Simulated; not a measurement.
# MnBr$_{3}$: single-point calculation

- system: MnBr$_{3}$ (8 atoms in the cell)
- method: DFT PBE+U, scalar-relativistic, plane waves, PAW, Ueff = 3.9 eV on Mn d, spin-polarised

The structure was built on a prototype by a generator; it need not be a known phase. It belongs to a series of runs on one base structure; here: coarse mesh, to find the state of the open shells. Figures and captions count atoms from 1; the log counts them from 0 in places.

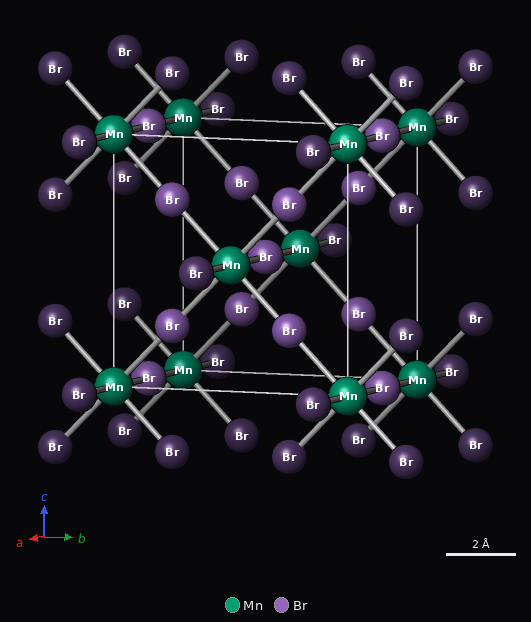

Figure 1. The input geometry (ball-and-stick view of the reduced cell, seen at an oblique angle; neighbours outside the cell are drawn fainter). An atom can appear more than once, as a periodic image. Near neighbours in the periodic cell (some may lie outside the picture): Mn has 6 Br at 2.63 Å; Br has 2 Mn at 2.63 Å.

### Input
```yaml
crystal:
  lattice:
    - [5.2587987604, 0.0, 0.0]
    - [0.0, 5.2587987604, 5.2587987604]
    - [0.0, 0.0, 10.5175975208]
  atoms:
    - { symbol: Mn, position: [0.0, 0.0, 0.0], spin: 4.0 }
    - { symbol: Br, position: [0.5, 0.0, 0.0] }
    - { symbol: Br, position: [0.0, 0.0, 0.25] }
    - { symbol: Br, position: [0.0, 0.5, 0.75] }
    - { symbol: Mn, position: [0.0, 0.0, 0.5], spin: -4.0 }
    - { symbol: Br, position: [0.5, 0.0, 0.5] }
    - { symbol: Br, position: [0.0, 0.0, 0.75] }
    - { symbol: Br, position: [0.0, 0.5, 0.25] }
basis:
  ecutwfc: 420
  ecutrho_ratio: 4
kpoints:
  mp_grid: { grid: [3, 3, 3] }
hamiltonian:
  xc: pbe
  hubbard: { sites: [{ species: Mn, l: d, u_eff: 3.9 }] }
scf:
  occupations: { method: gaussian, width: 0.05 }
output:
  forces: true
  stress: true
  eigenvalues: true
  populations: true
  hubbard: { sites: [{ species: Mn, l: d }] }
magnetization:
  spin_polarized: true
```

Run on 2 threads of Arm Neoverse V2, 24 GiB of memory available, shared host.

Run as:
```bash
dft run input.yaml --threads 2 --pin off --max-ram 2662MiB --backend cpu --events-out ev --progress --plain --runs-dir out
```

### Output
```
Mn: projections on atomic orbitals take those of the free atom [Ne] 3s2 3p6 3d5 4s2, of charge +0.00 (hamiltonian.pseudopotentials.projection_atoms); the dataset's partial waves leave at most 9.0e-7 of an orbital's norm unspanned inside its sphere
Br: projections on atomic orbitals take those of the free atom [Ar 3d10] 4s2 4p5, of charge +0.00 (hamiltonian.pseudopotentials.projection_atoms); the dataset's partial waves leave at most 2.8e-6 of an orbital's norm unspanned inside its sphere
Engine: dft, aarch64-unknown-linux-gnu
Pseudopotentials: kind: paw
Pseudopotential: Mn, paw, valence charge 15, recommended cutoff 420 eV (normal), Mn.paw
Pseudopotential: Br, paw, valence charge 7, recommended cutoff 420 eV (normal), Br.paw
Functional definition: PBE
  parameter kappa = 0.804
  parameter beta = 0.06672455060314922
  exchange = pbe_x(kappa = kappa, mu = beta*pi^2/3)
  correlation = pbe_c(beta = beta)
Crystal: 8 atoms, lattice volume = 290.864 Å³
Basis set: ecut = 420 eV, 5729 PW (Γ), exchange–correlation on 72×100×144 points (8 copies of the dense FFT grid, shifted against one another)
Bands: 48, of which v1, the nominal top of the filled ones, is band 36 counted from 1 (35 counted from 0)
Symmetry: 16 space group operations
Space group: P4/mmm (ITA 123), of the structure as read, at distance tolerance 6.6e-5 Å
Magnetic group: BNS 123.349 (UNI 1009), of the structure as read, at distance tolerance 6.6e-5 Å
k-points: 6 of 27
Non-local potential: Mn, projectors of the file, l = 0: 3, l = 1: 2, l = 2: 3, l = 3: 1
Non-local potential: Br, projectors of the file, l = 0: 2, l = 1: 2, l = 2: 2
PAW form: soft (Blöchl's): semilocal exchange-correlation on the pseudo side does not see the compensation charge
PAW one-centre angular grid: Mn, 590 points (default); XC on 64 Gauss nodes
PAW one-centre angular grid: Br, 110 points (default); XC on 64 Gauss nodes
Initial density: superposition of atomic densities (chi_scale 0.1, normalization cell, long waves kept (reshape's long-wave potential 0.02 eV rms))
Starting moments: Σ|m| = 8 μB on 2 of 8 sites
Starting magnetic order: antiferromagnet; a translation exchanges its spin sublattices: spin-degenerate at every k-point
Initial wavefunctions: pseudopotential atomic-orbital guess
Functional: x = pbe(κ = 0.804, μ = 0.2195149727645171), c = pbe(β = 0.06672455060314922)
SCF iter   1: F=—  HF=-24499.496389 eV  |F-HF|=—  |Δ(HF+E_count)|=         —  Δρ=3.89e-2 (↑3.89e-2 ↓3.89e-2)  dr2=1.95e1  dr2_m=4.09e-1  M=0.000 μB ∫|m|=8.679 μB  β_m=1.00  ethr=3.10e-3  ⟨swp⟩=12.3  Hψ=1437  notcnv=0
preconditioner: auto → Resta (q_TF=auto, 2.162 Å⁻¹)  ε∞=4.5  [insulator: Δε(μ)=0.054 eV  Ē_g=8.747 eV  σ=0.050 eV  W_gap=0.53  n_scr=46 (ndim 8)  ℏωp=16.3 eV  f_vac=0.211  D(μ)=19.08/eV (n_scr^D=188)  ε∞_Penn≈4.5]
spin=Collinear: Resta preconditioning applied to the charge; magnetization (m = ρ↑ − ρ↓) channel mixes plain (no charge-response kernel on spin).
SCF iter   2: F=—  HF=-24497.353798 eV  |F-HF|=—  |Δ(HF+E_count)|=    2.14e0  Δρ=1.57e-2 (↑1.57e-2 ↓1.57e-2)  dr2=2.09e-1  dr2_m=5.04e-1  M=0.000 μB ∫|m|=9.491 μB  β_m=1.00  ethr=3.10e-3  ⟨swp⟩=4.3  Hψ=660  notcnv=0  defer=28
preconditioner: auto → none  [metal: Δε(μ)=0.014 eV  Ē_g=9.480 eV  σ=0.050 eV  W_gap=0.16  n_scr=46 (ndim 8)  ℏωp=16.3 eV  f_vac=0.209  D(μ)=20.76/eV (n_scr^D=234)]
SCF iter   3: F=—  HF=-24497.441185 eV  |F-HF|=—  |Δ(HF+E_count)|=   8.74e-2  Δρ=4.66e-3 (↑4.66e-3 ↓4.66e-3)  dr2=6.44e-2  dr2_m=1.17e-2  M=0.000 μB ∫|m|=9.682 μB  β_m=1.00  ethr=2.91e-4  ⟨swp⟩=2.8  Hψ=598  notcnv=0  defer=33
SCF iter   4: F=—  HF=-24497.706814 eV  |F-HF|=—  |Δ(HF+E_count)|=   2.66e-1  Δρ=2.56e-3 (↑2.56e-3 ↓2.56e-3)  dr2=3.83e-2  dr2_m=8.27e-3  M=0.000 μB ∫|m|=9.767 μB  β_m=0.30  ethr=8.94e-5  ⟨swp⟩=2.2  Hψ=583  notcnv=0  defer=32
Mixer restart at iter 4: flushing history
spin-set hold released at iteration 4 (site moments contracting): the magnetisation degrees of freedom join the quasi-Newton model from the next iteration; the mixer history was flushed
SCF iter   5: F=—  HF=-24497.864999 eV  |F-HF|=—  |Δ(HF+E_count)|=   1.58e-1  Δρ=1.70e-3 (↑1.70e-3 ↓1.70e-3)  dr2=4.44e-2  dr2_m=1.30e-3  M=0.000 μB ∫|m|=9.731 μB  β_m=0.46  ethr=5.32e-5  ⟨swp⟩=3.0  Hψ=535  notcnv=0  defer=32
SCF iter   6: F=—  HF=-24498.004296 eV  |F-HF|=—  |Δ(HF+E_count)|=   1.39e-1  Δρ=3.59e-3 (↑3.59e-3 ↓3.59e-3)  dr2=2.31e-1  dr2_m=8.90e-3  M=0.000 μB ∫|m|=9.853 μB  β_m=0.47  ethr=5.32e-5  ⟨swp⟩=2.0  Hψ=447  notcnv=0  defer=32
SCF iter   7: F=—  HF=-24498.040621 eV  |F-HF|=—  |Δ(HF+E_count)|=   3.63e-2  Δρ=3.37e-3 (↑3.37e-3 ↓3.37e-3)  dr2=1.82e-1  dr2_m=8.57e-3  M=0.000 μB ∫|m|=9.761 μB  β_m=0.32  ethr=5.32e-5  ⟨swp⟩=3.3  Hψ=556  notcnv=0  defer=29
SCF iter   8: F=—  HF=-24498.022282 eV  |F-HF|=—  |Δ(HF+E_count)|=   1.83e-2  Δρ=9.92e-4 (↑9.92e-4 ↓9.92e-4)  dr2=1.40e-2  dr2_m=9.42e-4  M=0.000 μB ∫|m|=9.824 μB  β_m=0.43  ethr=5.32e-5  ⟨swp⟩=2.8  Hψ=440  notcnv=0  defer=29
SCF iter   9: F=—  HF=-24498.021453 eV  |F-HF|=—  |Δ(HF+E_count)|=   8.30e-4  Δρ=4.21e-4 (↑4.21e-4 ↓4.21e-4)  dr2=1.29e-3  dr2_m=3.23e-4  M=0.000 μB ∫|m|=9.804 μB  β_m=0.49  ethr=1.95e-5  ⟨swp⟩=1.0  Hψ=259  notcnv=0  defer=29
SCF iter  10: F=—  HF=-24498.021590 eV  |F-HF|=—  |Δ(HF+E_count)|=   1.37e-4  Δρ=3.07e-4 (↑3.07e-4 ↓3.07e-4)  dr2=1.66e-3  dr2_m=5.24e-5  M=0.000 μB ∫|m|=9.806 μB  β_m=0.58  ethr=1.79e-6  ⟨swp⟩=2.0  Hψ=282  notcnv=0  defer=29
SCF iter  11: F=—  HF=-24498.021514 eV  |F-HF|=—  |Δ(HF+E_count)|=   7.62e-5  Δρ=1.80e-4 (↑1.80e-4 ↓1.80e-4)  dr2=6.27e-4  dr2_m=8.31e-6  M=0.000 μB ∫|m|=9.809 μB  β_m=0.79  ethr=1.79e-6  ⟨swp⟩=1.0  Hψ=259  notcnv=0  defer=29
SCF iter  12: F=—  HF=-24498.021459 eV  |F-HF|=—  |Δ(HF+E_count)|=   5.41e-5  Δρ=2.13e-5 (↑2.13e-5 ↓2.13e-5)  dr2=8.69e-6  dr2_m=1.85e-7  M=0.000 μB ∫|m|=9.812 μB  β_m=0.80  ethr=8.70e-7  ⟨swp⟩=1.2  Hψ=260  notcnv=0  defer=29
SCF iter  13: F=—  HF=-24498.021458 eV  |F-HF|=—  |Δ(HF+E_count)|=   9.74e-7  Δρ=4.21e-6 (↑4.21e-6 ↓4.21e-6)  dr2=2.36e-7  dr2_m=1.98e-8  M=0.000 μB ∫|m|=9.812 μB  β_m=0.78  ethr=1.21e-8  ⟨swp⟩=2.0  Hψ=282  notcnv=0  defer=29
SCF iter  14: F=-24498.021458 eV  HF=-24498.021458 eV  |F-HF|=6.76e-9  |Δ(HF+E_count)|=   5.21e-8  Δρ=1.41e-6 (↑1.41e-6 ↓1.41e-6)  dr2=1.15e-8  dr2_m=3.26e-9  M=0.000 μB ∫|m|=9.812 μB  ethr=1.39e-10  ⟨swp⟩=16.3  Hψ=1427  notcnv=0
SCF 1 converged in 14 iterations: F = -24498.021458 eV  dr2 = 1.15e-8
  greatest PAW one-centre occupation: 1.003 electrons in one spin orbital (limit 2), on the Mn atom at site 4 (counted from 0), in its partial waves of l = 1
```

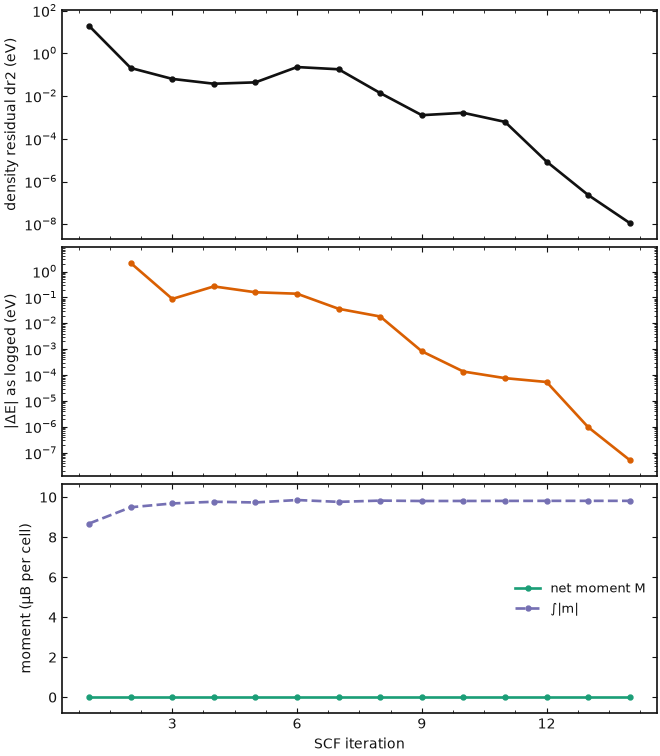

Figure 2. Convergence of the self-consistent field: density residual dr2, size of the energy change and magnetic moment against the SCF iteration. The residual comes down, with one marked jump up, by a factor of about 5, at step 6. The net moment stays at 0.0 μB per cell.

```
WARN: an SCF from ferromagnetic starting moments (-4.50, 0.00, 0.00, 0.00, -4.50, 0.00, 0.00, 0.00 Bohr magnetons, atom by atom) was not made, by what the run has read of turns of its moments that order reads lower: the deck asks for what bars it, or types moments that do (magnetization.spin_polarized, in the input reference, names some of the keys), or the run goes by scf.lower_state_search: light, the default, which as a rule tries one only behind a close that has lost an order of both signs, or on which an open d or half-filled 4f shell of a PAW file has lost a moment that was set nearer to Hund's than to what is left; or, under a Hubbard U, one that names an f shell that the input leaves bare beside given moments, or a larger moment for a shell of low spin that is given one. standard, with a start from the atoms, tries one behind each close (in a relaxation, ahead of its steps or at their end). To set out from that order, type those moments (crystal.atoms[].spin; where shells were raised to Hund's moment, beside crystal.symmetry.detect: false) under scf.lower_state_search: light. The bands of the close that named these starting moments, or of the one ahead of a search that led to it (under cold or Methfessel-Paxton smearing those of the Gaussian ahead of it) read a cost of -172.15 meV for the turn to them, carried on from a small turn (-172.15 by the pairs of d shells alone)
SCF converged after 14 iterations
Magnetization: 0.0000 μB (36.0000 up, 36.0000 down)
Absolute magnetization: 9.8068 μB (∫|ρ↑−ρ↓|, with the PAW one-centre terms)
Spin contamination: 5.1018 ħ² per cell (⟨S²⟩ above its minimum at these occupations)
Per-site moments (μB) at R_I (Å): [(4.409644924874879, 1.0846272443325), (0.054293787165414505, 1.0846272443325), (-3.754002511718658e-17, 1.0846272443325), (-3.6767023067423604e-17, 1.0846272443325), (-4.409644924874879, 1.0846272443324998), (-0.054293787165414505, 1.0846272443325), (8.043319047069449e-16, 1.0846272443324998), (3.676702306742351e-17, 1.0846272443325)]
Free energy (F): -24498.021458 eV
Harris-Foulkes:  -24498.021458 eV  (|F-HF|=6.76e-9)
Internal energy: -24497.986572 eV  (E = F + TS)
E sigma→0 (E₀):  -24498.004015 eV
Entropy (-TS):   -0.034887 eV (-4.361 meV/atom)
Fermi energy:    0.843993 eV
--- Per-component energies (eV) ---
  E_band       = -1081.087171
  E_kinetic    = 1388.739699
  E_local      = -8993.412500  (includes V_loc(G=0)·N_el)
  E_nonlocal   = 926.963023
  E_hartree    = 3598.583397
  E_xc         = -1801.642096
  E_vxc        = -895.325511  (∫ρ·V_xc dr)
  E_hubbard    = 1.412578  (on-site DFT+U / exact-exchange correction)
  E_vhub       = -17.655337  (the Hubbard potential's part of the band-sum identity)
  E_paw        = -16094.091936  (= ΣΔE_a)
  E_vpaw       = -687.555747  (= ΣTr[D̂ρ^β])
  E_aug_tail   = -0.000020  (compensation charges beyond the density's cutoff)
  E_ewald      = -3524.538717
  E_smearing   = -0.034887  (= −TS)
  E_closure    = -0.000000  (closes the sum)
  Σ components = -24498.021458   (vs F -24498.021458, Δ=0.00e0)
--- Forces (eV/Å), atoms counted from 1 ---
  atom   1  Mn    -0.00000000    -0.00000000     0.00000000
  atom   2  Br     0.00000000     0.00000000    -0.00000000
  atom   3  Br    -0.00000000    -0.00000000     0.00000000
  atom   4  Br     0.00000000     0.00000000     0.00000000
  atom   5  Mn     0.00000000     0.00000000     0.00000000
  atom   6  Br    -0.00000000     0.00000000     0.00000000
  atom   7  Br     0.00000000     0.00000000    -0.00000000
  atom   8  Br     0.00000000    -0.00000000     0.00000000
  max |Σ_I F_I| component: 5.05e-29 eV/Å
--- Stress (GPa, compression-positive) ---
        0.422842      -0.000000       0.000000
       -0.000000       0.707792       0.000000
        0.000000       0.000000       0.707792
  P = ⅓ Tr σ = 0.6128 GPa (6.128 kbar)
--- Band table (eV; the first three rows and the last of 12) ---
  k-point 0 ↑: bands = ["-80.4086", "-75.5107", "-49.1847", "-49.1229", "-49.1229", "-44.4092", "-44.3024", "-44.3024", "-13.0827", "-12.6981", "-12.4946", "-12.4946", "-12.3854", "-12.3348", "-3.8567", "-3.7768", "-3.5296", "-3.4827", "-3.4827", "-2.2593", "-2.2259", "-2.1848", "-2.1848", "-1.7508", "-0.9791", "-0.3165", "-0.3165", "-0.0286", "-0.0286", "0.2160", "0.2160", "0.2489", "0.2879", "0.4478", "0.4678", "0.4678", "1.0337", "3.7909", "4.3510", "4.6447", "4.6447", "4.7783", "5.4023", "6.6664", "8.2876", "8.2876", "9.1095", "9.1207"]
  k-point 1 ↑: bands = ["-80.4086", "-75.5107", "-49.1847", "-49.1229", "-49.1229", "-44.4092", "-44.3024", "-44.3024", "-13.0045", "-12.8122", "-12.4793", "-12.4628", "-12.3723", "-12.3690", "-3.8412", "-3.6765", "-3.5077", "-3.4870", "-3.4814", "-2.5259", "-2.1526", "-2.0176", "-1.8883", "-1.8446", "-0.8348", "-0.5691", "-0.2140", "-0.1196", "-0.0126", "0.0414", "0.0848", "0.0977", "0.2224", "0.3344", "0.3660", "0.6726", "0.8378", "4.3420", "4.6454", "4.6632", "4.6766", "4.8579", "5.0879", "6.7950", "7.2152", "8.4775", "9.5977", "9.6217"]
  k-point 2 ↑: bands = ["-80.4086", "-75.5107", "-49.1847", "-49.1229", "-49.1229", "-44.4092", "-44.3024", "-44.3024", "-12.9508", "-12.8391", "-12.5008", "-12.4747", "-12.3947", "-12.3493", "-3.9652", "-3.5460", "-3.4982", "-3.4845", "-3.4834", "-2.1875", "-2.0947", "-2.0061", "-1.9470", "-1.8003", "-0.7360", "-0.6876", "-0.2925", "-0.2924", "-0.0434", "0.0157", "0.0974", "0.1026", "0.3059", "0.3423", "0.3613", "0.3791", "0.4835", "4.2641", "4.3465", "4.6499", "4.6569", "4.9102", "6.0394", "7.3626", "7.6614", "8.7306", "8.7337", "9.2053"]
  k-point 5 ↓: bands = ["-80.4086", "-75.5107", "-49.1847", "-49.1229", "-49.1229", "-44.4092", "-44.3024", "-44.3024", "-12.7903", "-12.7036", "-12.5294", "-12.4946", "-12.4612", "-12.4119", "-4.0477", "-4.0278", "-3.6014", "-3.6007", "-3.4954", "-3.3186", "-2.6014", "-1.8011", "-1.4950", "-0.9625", "-0.9437", "-0.6124", "-0.4935", "-0.4054", "-0.1515", "0.0133", "0.0752", "0.1316", "0.3030", "0.4228", "0.6403", "0.8401", "0.8736", "4.6803", "4.9120", "4.9155", "4.9212", "5.2582", "6.6782", "7.6366", "8.2836", "8.4804", "8.5608", "9.3276"]
Occupation matrices written to [file]
--- Löwdin populations: 8 sites ---
  site symbol       q [e]    m [muB]
     0     Mn     13.8356     4.6296
     1     Br      7.3231     0.0921
     2     Br      7.3500    -0.0000
     3     Br      7.3500    -0.0000
     4     Mn     13.8356    -4.6296
     5     Br      7.3231    -0.0921
     6     Br      7.3500    -0.0000
     7     Br      7.3500    -0.0000
  spilling = 0.003925 (of n_electrons = 72.000000)
--- Occupation matrices: 2 shells (run DFT+U table (all-electron-ortho-atomic); ε = 2.43e-3) ---
  Mn0 d_3D: site group Oh (m-3m); on the run's cell D4h (4/mmm)
  Mn0 d_3D up     Tr n = 4.9295  λ = 0.949 0.985 0.999 0.999 0.999  [x2-y2 0.75 (Eg 1.00) Eg(1.00)/A1g(1.00) | z2 0.75 (Eg 1.00) Eg(1.00)/B1g(1.00) | 3× xz 0.33 (T2g 1.00) T2g(1.00)/Eg(0.67)]
  Mn0 d_3D dn     Tr n = 0.3219  λ = 0.035 0.035 0.035 0.105 0.113  [3× xz 0.33 (T2g 1.00) T2g(1.00)/Eg(0.67) | x2-y2 0.75 (Eg 1.00) Eg(1.00)/A1g(1.00) | z2 0.75 (Eg 1.00) Eg(1.00)/B1g(1.00)]
  Mn4 d_3D: site group Oh (m-3m); on the run's cell D4h (4/mmm)
  Mn4 d_3D up     Tr n = 0.3219  λ = 0.035 0.035 0.035 0.105 0.113  [3× xz 0.33 (T2g 1.00) T2g(1.00)/Eg(0.67) | x2-y2 0.75 (Eg 1.00) Eg(1.00)/A1g(1.00) | z2 0.75 (Eg 1.00) Eg(1.00)/B1g(1.00)]
  Mn4 d_3D dn     Tr n = 4.9295  λ = 0.949 0.985 0.999 0.999 0.999  [x2-y2 0.75 (Eg 1.00) Eg(1.00)/A1g(1.00) | z2 0.75 (Eg 1.00) Eg(1.00)/B1g(1.00) | 3× xz 0.33 (T2g 1.00) T2g(1.00)/Eg(0.67)]
  Tr n, λ and their labels are of the run-group-symmetrised matrices; stabiliser: 32 of 64 elements of G0×{1,Θ} (closed), max defect 2.3e-15 at τ = 5.2e-4
```

### File populations.tsv
```
# site	symbol	l	j	q_up	q_dn
# orbitals = lowdin
# n_electrons = 72.000000
# spilling = 0.003925
# projection_atom_Mn: [Ne] 3s2 3p6 3d5 4s2
# projection_atom_Br: [Ar 3d10] 4s2 4p5
0	Mn	0_3S	-	0.999883	0.999930
0	Mn	0_4S	-	0.300537	0.258010
0	Mn	1_3P	-	2.999555	2.999412
0	Mn	2_3D	-	4.932615	0.345685
1	Br	0_4S	-	0.973068	0.961265
1	Br	1_4P	-	2.734490	2.654234
2	Br	0_4S	-	0.967470	0.967470
2	Br	1_4P	-	2.707537	2.707537
3	Br	0_4S	-	0.967470	0.967470
3	Br	1_4P	-	2.707537	2.707537
4	Mn	0_3S	-	0.999930	0.999883
4	Mn	0_4S	-	0.258010	0.300537
4	Mn	1_3P	-	2.999412	2.999555
4	Mn	2_3D	-	0.345685	4.932615
5	Br	0_4S	-	0.961265	0.973068
5	Br	1_4P	-	2.654234	2.734490
6	Br	0_4S	-	0.967470	0.967470
6	Br	1_4P	-	2.707537	2.707537
7	Br	0_4S	-	0.967470	0.967470
7	Br	1_4P	-	2.707537	2.707537
```

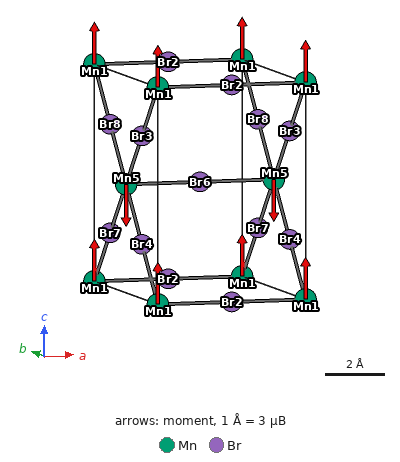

Figure 3. Magnetic moments of the sites as red arrows (ball-and-stick view of the reduced cell, seen slightly off an axis; atoms are numbered from 1 in the order of the input); small moments hardly show. The run is collinear, so the axis drawn is arbitrary. Site moments: Mn1 (4.41 μB); Mn5 (−4.41 μB); Br2 (0.05 μB); Br6 (−0.05 μB). They are counted near the atoms and needn't add up to the moment of the cell.

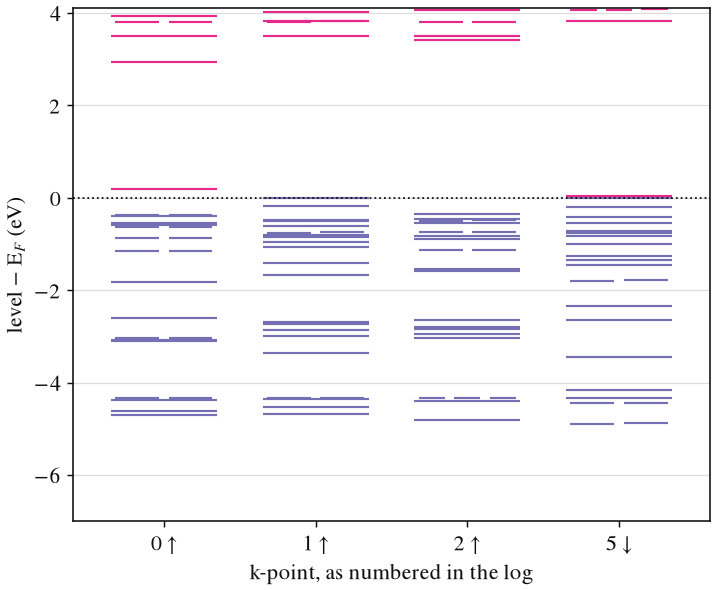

Figure 4. Kohn–Sham levels near the Fermi level (dotted) at the few k-points that the log prints; levels within 0.02 eV of each other stand side by side. The system is metallic on the full mesh.

### Summary

```tsv
quantity	value
outcome	converged
space group (tolerance 0.01 Å)	Pm-3m (221)
electrons treated	72
free energy	−24498.0215 eV
Fermi energy	0.844 eV
gap on the k-point mesh	none (metallic)
net moment of the cell	0.00 μB
integrated absolute moment	9.81 μB
pressure	0.61 GPa
largest force (length of the vector)	under 0.001 eV/Å
wall time	8 s (CPU time 15 s)
peak memory	0.69 GiB
```

### Remarks

The electronic state found may not be the lowest one. Warnings of the run: another magnetic order may lie lower.
